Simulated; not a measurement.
# Neighbours in LaH₃, shell by shell

LaH₃ (space group Pm3̄m, No. 221), a = 4.631 Å. The picture shows the structure after relaxing cell and atoms with PBE.

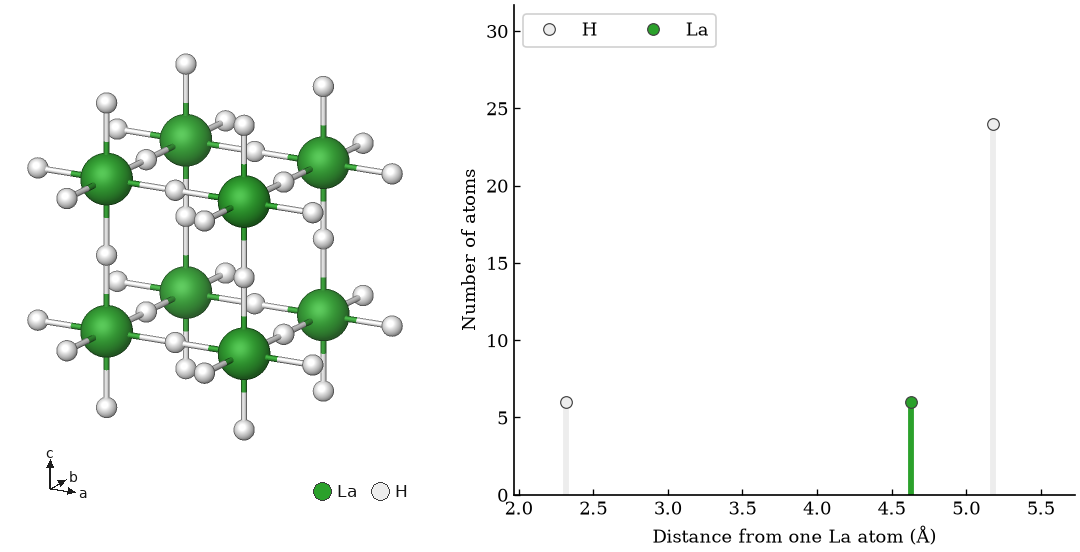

Counting outward from one La, the atoms come in shells: 6 H at 2.32 Å, 6 La at 4.63 Å and 24 H at 5.18 Å. A pair distribution function has its peaks at these distances, each broadened by the atoms' motion. The nearest other La atoms lie 4.63 Å away, 2.00 times as far as the first shell.

| distance (Å) | element | atoms |
| --- | --- | --- |
| 2.315 | H | 6 |
| 4.631 | La | 6 |
| 5.177 | H | 24 |

This arrangement was built for the calculation; it isn't taken from a measured crystal.

Run time: 1.4 s on 4 threads of Arm Neoverse V2, shared host (cell relaxation, PBE, LaH3, 4 atoms, k-mesh 8×8×8, cutoff 420 eV).
